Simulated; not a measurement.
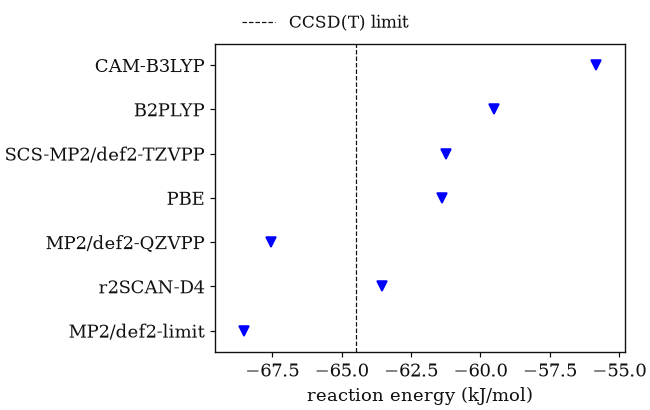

Electronic reaction energy of InNH₄SO ([NH2][In]([OH])[SH]) + H₂S (S) → InNH₄S₂ ([NH2][In]([SH])[SH]) + H₂O (O) (SMILES in brackets) at several levels (functionals in def2-TZVPP unless a basis is named), isolated molecules at PBE0-D4 triple-zeta geometries, minima by their frequencies, no zero-point or thermal terms. The line is frozen-core CCSD(T) at the basis limit (MP2 extrapolated from triple and quadruple zeta, plus CCSD(T) less MP2 in a smaller set). B2PLYP holds a correlation term that converges slowly with the basis, so part of the distance to the limit is basis error. No dispersion term is added to CAM-B3LYP, B2PLYP and PBE. The distance of SCS-MP2/def2-TZVPP and MP2/def2-QZVPP to the limit includes basis error. Core potentials past Kr.

Question: Which level comes closest to the line (CCSD(T) limit), and which misses most?

Answer: Closest r2SCAN-D4 (−63.5 kJ/mol), against −64.5 kJ/mol; farthest CAM-B3LYP (−55.8 kJ/mol).

Question: Give the values.

Answer:
| level | kJ/mol | less CCSD(T) limit |
| --- | --- | --- |
| CAM-B3LYP | −55.8 | 8.6 |
| B2PLYP | −59.5 | 5.0 |
| SCS-MP2/def2-TZVPP | −61.3 | 3.2 |
| PBE | −61.4 | 3.1 |
| MP2/def2-QZVPP | −67.5 | −3.1 |
| r2SCAN-D4 | −63.5 | 0.9 |
| MP2/def2-limit | −68.5 | −4.1 |
| CCSD(T) limit | −64.5 | 0.0 |

Note: outer-core shells are correlated without core-valence functions, which makes the correlated values less sure; spin-orbit coupling is left out, and with In it can shift these values.
